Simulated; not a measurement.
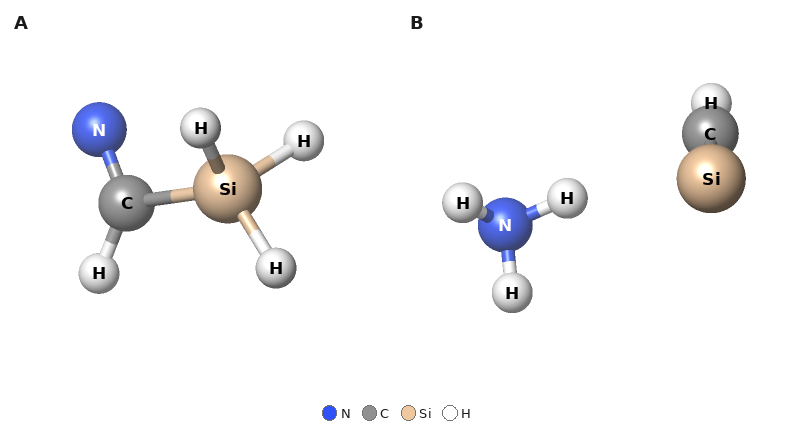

2 stationary structures of one formula. Charge −1, singlet. Geometries: PBE0-D4/def2-TZVPD. Electronic energies: RHF-CCSD(T) (frozen core)/def2-TZVPPD, without zero-point energy. No frequency run is at hand to confirm each as a minimum. Each is one conformer, not always the lowest.

Which is lowest in energy, and by how much?

B is lowest; A lies 3.5 kcal/mol above it (Cs).

Timing: of two timed runs behind this (CCSD(T)/def2-TZVPPD; inputs of 7 atoms), the shorter took 47 s of wall time and the longer 51 s, on 2 threads of Arm Neoverse V1. The hosts were shared, and the program was a development build.
